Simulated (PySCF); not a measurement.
**C4H2O3, SMILES `O=C1C=CC(=O)O1`: what the electrons do**

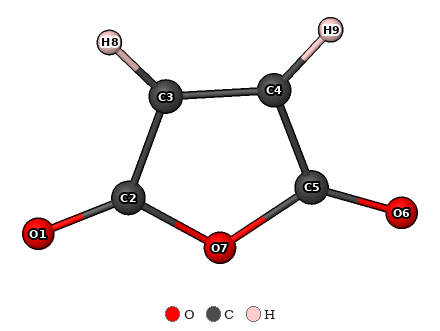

The molecule, with its atoms numbered as below. No frequency check shows the geometry to be a minimum.

Cartesian coordinates (Å):

```
O1       2.2291    0.6016    0.0000
C2       1.1237    0.1642    0.0000
C3       0.6646   -1.2550    0.0000
C4      -0.6646   -1.2550    0.0000
C5      -1.1237    0.1642    0.0000
O6      -2.2291    0.6016    0.0000
O7      -0.0000    0.9516    0.0000
H8       1.3575   -2.0745    0.0000
H9      -1.3575   -2.0745    0.0000
```

## 1. In an electric field

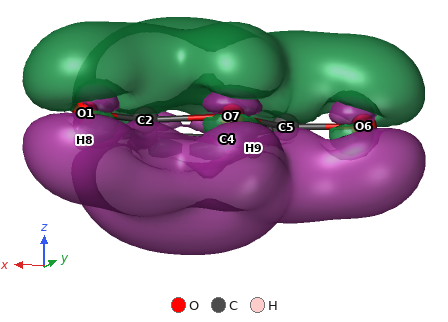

Change of the electron density in a uniform field of 0.21 V/Å, surfaces at ±0.0006 e/Å³ (green: gain, purple: loss).

Level of theory: PBE0/6-31+G* (PySCF), at a geometry from GFN2-xTB. The basis has diffuse s and p functions alone, which still leaves polarisabilities too small, most of all across bonds.

**Along which Cartesian direction does the field point?**

Along −z: electrons gather on the +z side, against the field.

**How large is the response?**

The induced dipole is 0.29 D (along the field); α along this axis, from the fields in both directions, is 29 bohr³ (4.2 Å³).

**Which atoms gain and lose the most charge?**

Hardly any: no atom's Hirshfeld charge changes by as much as 0.002 e. The density shifts from one side of each atom to the other; 0.033 electrons are displaced in all.

## 2. Localised orbitals

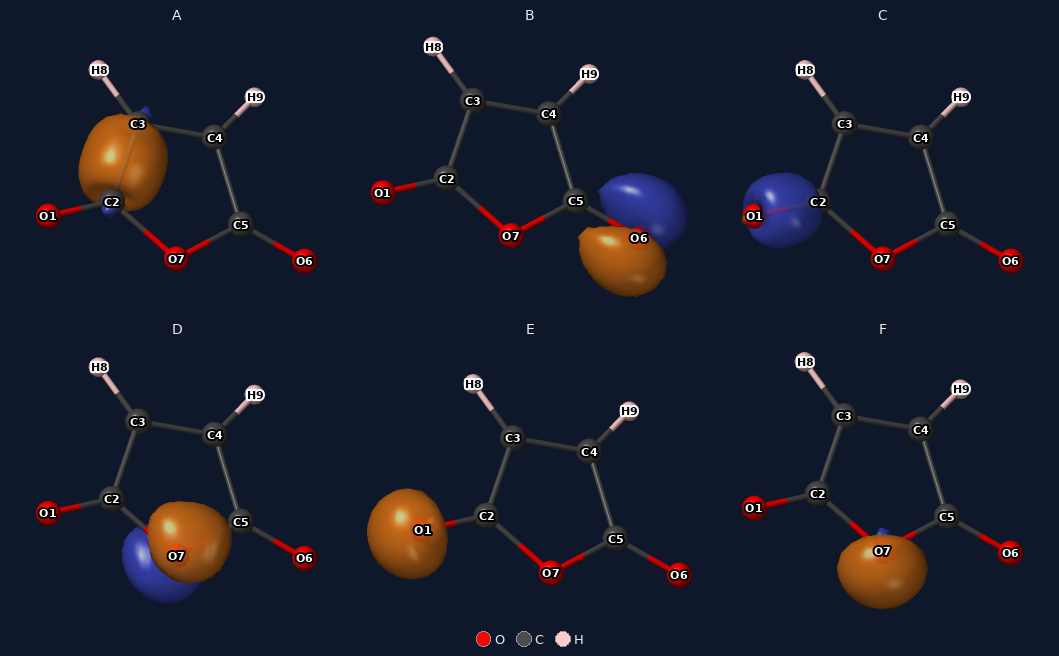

Pipek–Mezey orbitals, occupied; each surface holds about 70 % of the orbital's density. Energies are diagonal elements of the Fock matrix.

Computed with PySCF, r2SCAN/aug-cc-pVDZ, geometry: GFN2-xTB.

**Identify each orbital.**

By panel:
- A: σ bond C2–C3 (C2 50 %, C3 49 %; −16.6 eV)
- B: lone pair on O6 (p-type) (O6 90 %, C5 7 %; −8.8 eV)
- C: σ bond O1–C2 (O1 60 %, C2 40 %; −25.5 eV)
- D: p-type lone pair on O7, partly delocalised onto C5 and C2 (O7 85 %, C5 6 %, C2 6 %; −11.0 eV)
- E: lone pair on O1 (sp0.6-type) (O1 99 %; −15.7 eV)
- F: lone pair on O7 (sp1.2-type) (O7 98 %; −14.9 eV)

**Which has the smallest and which the largest spatial spread?**

Smallest: C (0.60 Å); largest: D (0.94 Å).

## 3. Stretching a bond

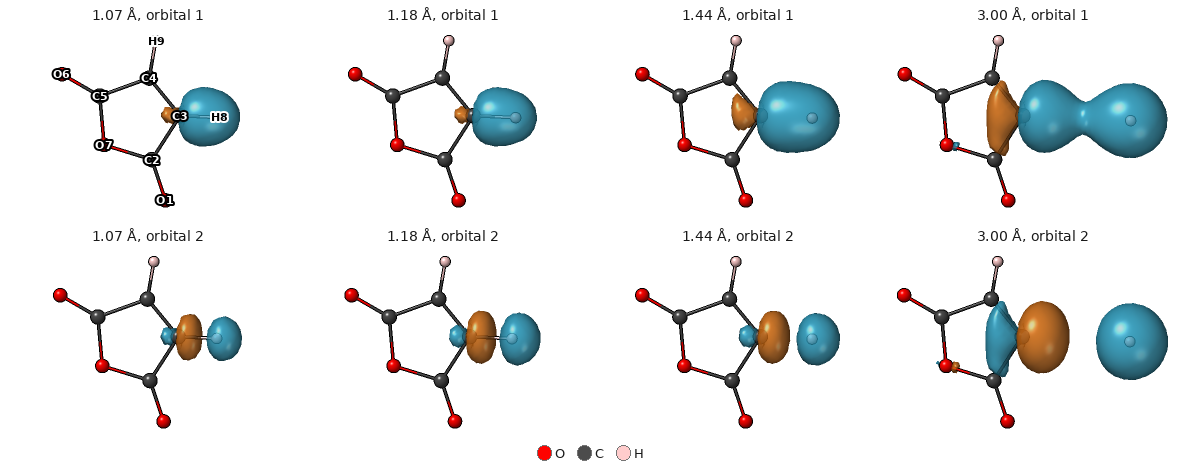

Rigid stretch of the C3–H8 bond. The two CASSCF(2,2) natural orbitals nearest half filling (orbital 1 the more occupied).

Computed with PySCF, 6-31G* basis, geometry: GFN2-xTB.

**How do the occupations change along the stretch?**

1.07 Å: 1.98 and 0.02; 1.18 Å: 1.98 and 0.02; 1.44 Å: 1.95 and 0.05; 3.00 Å: 1.26 and 0.74. At the longest distance computed (3.00 Å) they are 1.26 and 0.74, and the effective number of unpaired electrons is 1.7.

UHF's ⟨S²⟩ passes 1 along the scan (up to 1.37), so it also polarises electrons outside the stretched bond; its energy lowering isn't due to that bond alone.

UHF already breaks spin symmetry near equilibrium here (⟨S²⟩ = 0.15 at 1.07 Å), for reasons apart from this bond.

**How much energy does the stretch cost?**

By CASSCF, 4.9 eV from the lowest point of the scan (1.07 Å) to 3.00 Å; RHF gives 8.4 eV from its own lowest point. The fragments aren't relaxed and dynamic correlation is missing, so this isn't a bond dissociation energy.

Timing: 3 timed runs behind this (inputs of 9 atoms) took 11 s to 2 min of wall time each, on one thread of AMD EPYC 9R45 (Zen 5). The hosts were shared with other jobs.
